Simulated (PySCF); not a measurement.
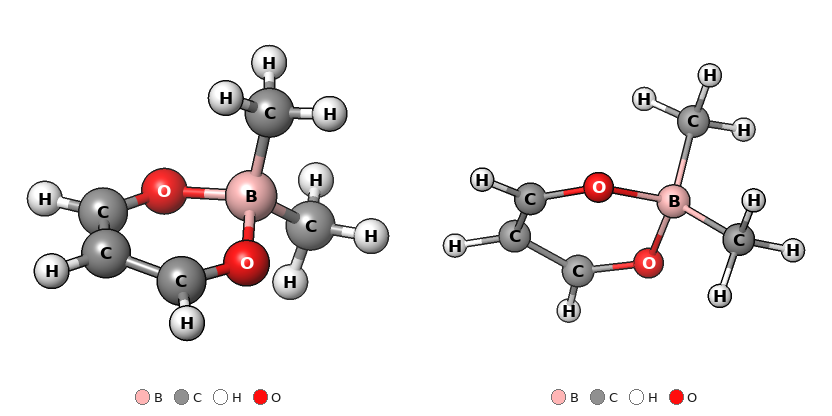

Two views of one molecule.

**Give the formula.**

C5H9BO2, 17 atoms: 5 carbon, 9 hydrogen, 1 boron and 2 oxygen.

**How many bonds of each kind are drawn?**

9 C–H, 2 C–O, 2 C–B, 2 C–C, 2 B–O. Sticks follow a distance rule.

The parts below concern this one geometry. Atoms keep their numbers from picture to picture. The computed structure is the end point of a PBE0-D3(BJ)/def2-SVP optimisation. No frequency run is at hand to confirm it as a minimum.

**Geometry**

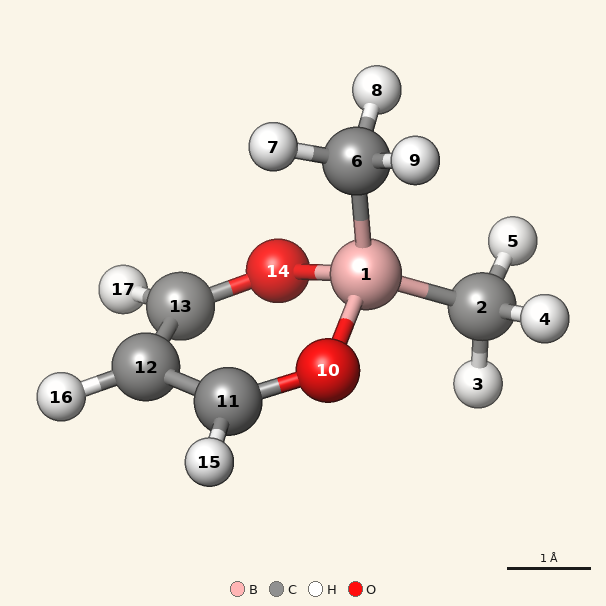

No frequency run is at hand to confirm it as a minimum.

Which atoms are bonded, and how long are the bonds? Leave out bonds to hydrogen.

```json
{"bond": "B1–C2", "length (Å)": "1.592"}
{"bond": "B1–C6", "length (Å)": "1.599"}
{"bond": "B1–O10", "length (Å)": "1.565"}
{"bond": "B1–O14", "length (Å)": "1.564"}
{"bond": "O10–C11", "length (Å)": "1.265"}
{"bond": "C11–C12", "length (Å)": "1.394"}
{"bond": "C12–C13", "length (Å)": "1.394"}
{"bond": "C13–O14", "length (Å)": "1.265"}
```

**Polarisability**

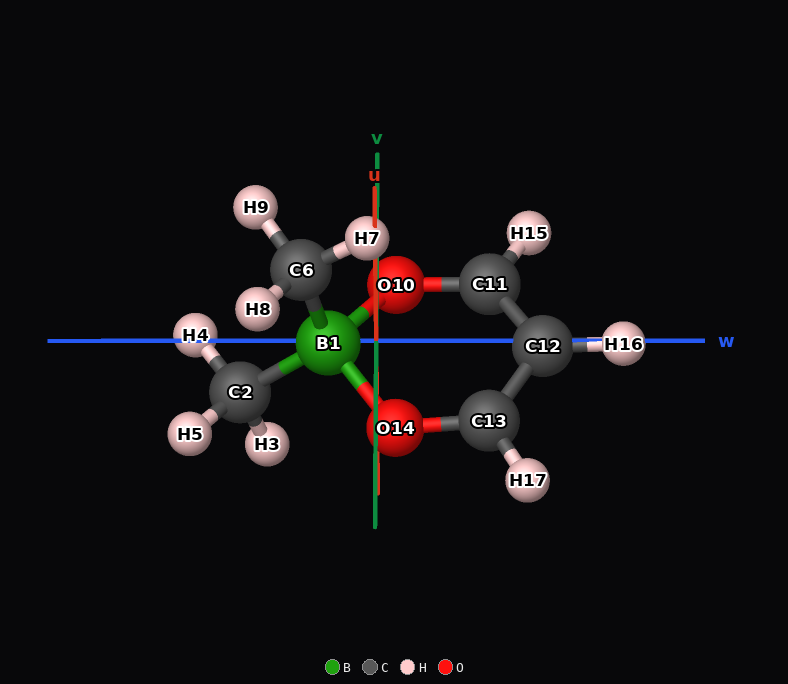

The lines u, v and w are the principal axes of the static dipole polarisability. No frequency run is at hand to confirm it as a minimum. Method: CAM-B3LYP/def2-SVPD (PySCF 2.14.0).

**Along which axis is the molecule most polarisable, and along which least?**

Most along w (nearly parallel to the O10–C11 bond), least along u.

**Give the three principal values.**

u 66.4, v 82.6, w 92.4 bohr³; mean 80.5, anisotropy 22.7 bohr³.

**Spin–spin coupling**

No frequency run is at hand to confirm it as a minimum. Level of theory: B3LYP/pcJ-1 indirect spin-spin coupling, non-relativistic, gas phase (PySCF 2.14.0). Isotopes: 11B, 13C, 1H, 17O.

Give the spin–spin coupling constants of these pairs, with the number of bonds between them: B1/C6, B1/O14, B1/C11, B1/H5, B1/H8, B1/H4, B1/H17, B1/C12.

```json
{"pair": "B1, C6", "bonds apart": "1", "J (Hz)": "62.1"}
{"pair": "B1, O14", "bonds apart": "1", "J (Hz)": "10.6"}
{"pair": "B1, C11", "bonds apart": "2", "J (Hz)": "−1.9"}
{"pair": "B1, H5", "bonds apart": "2", "J (Hz)": "−3.5"}
{"pair": "B1, H8", "bonds apart": "2", "J (Hz)": "−3.7"}
{"pair": "B1, H4", "bonds apart": "2", "J (Hz)": "−3.9"}
{"pair": "B1, H17", "bonds apart": "3", "J (Hz)": "3.9"}
{"pair": "B1, C12", "bonds apart": "3", "J (Hz)": "5.3"}
```

**Excitation**

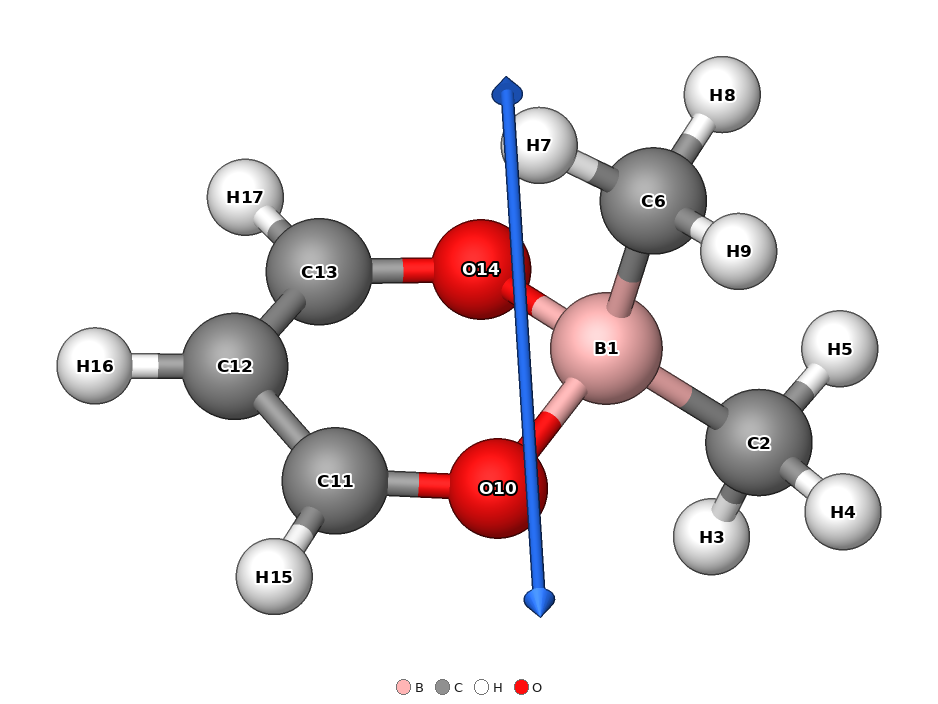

The double arrow shows the direction of the transition dipole to excited singlet state 4 (its length means nothing). No frequency run is at hand to confirm it as a minimum. Level of theory: TDDFT CAM-B3LYP/def2-SVPD, vertical, gas phase, core orbitals frozen in the response (PySCF 2.14.0).

**Where does the transition lie, and how strong is it?**

6.11 eV (203 nm), oscillator strength 0.018, mainly HOMO−3 → LUMO (weight 0.86); transition dipole 0.88 D.

**NMR shielding**

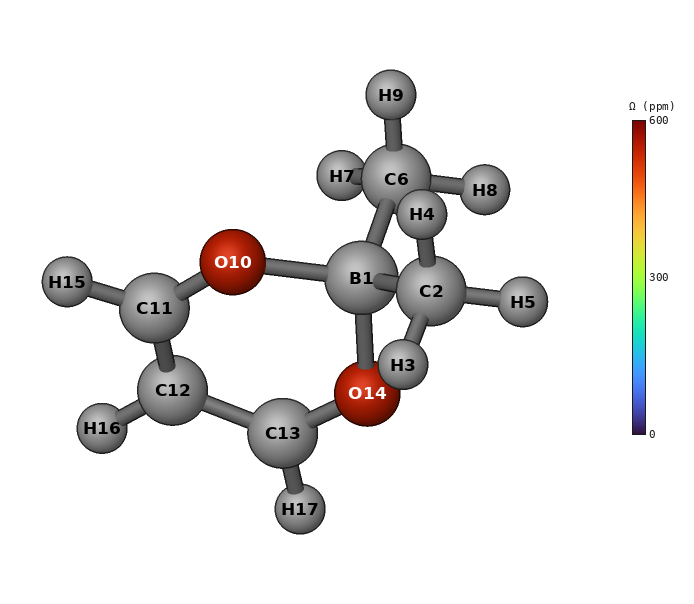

The O atoms are coloured by the span of their shielding tensor. No frequency run is at hand to confirm it as a minimum. Method: GIAO PBE0/pcSseg-1 NMR shielding, non-relativistic, gas phase (PySCF 2.14.0). Principal shieldings σ11 ≤ σ22 ≤ σ33, span Ω = σ33 − σ11, skew κ = 3(σiso − σ22)/Ω.

Give the shielding tensors of the O atoms.

```tsv
atom	σ11	σ22	σ33	σiso	Ω	κ
O10	−203.1	−62.8	347.0	27.0	550.0	0.49
O14	−202.9	−62.5	347.8	27.5	550.7	0.49
```

Shieldings and span in ppm.

Wall-clock times with 17 atoms in the input: PBE0/pcSseg-1 NMR shielding, 26 s; B3LYP/pcJ-1 indirect spin-spin coupling, 72 s; TDDFT CAM-B3LYP/def2-SVPD, 1.9 min; PBE0-D3(BJ)/def2-SVP geometry optimisation, 2.1 min. They ran on one thread of Intel Xeon 6975P-C. This isn't a like-for-like benchmark. The hosts were shared, so the times are rough.
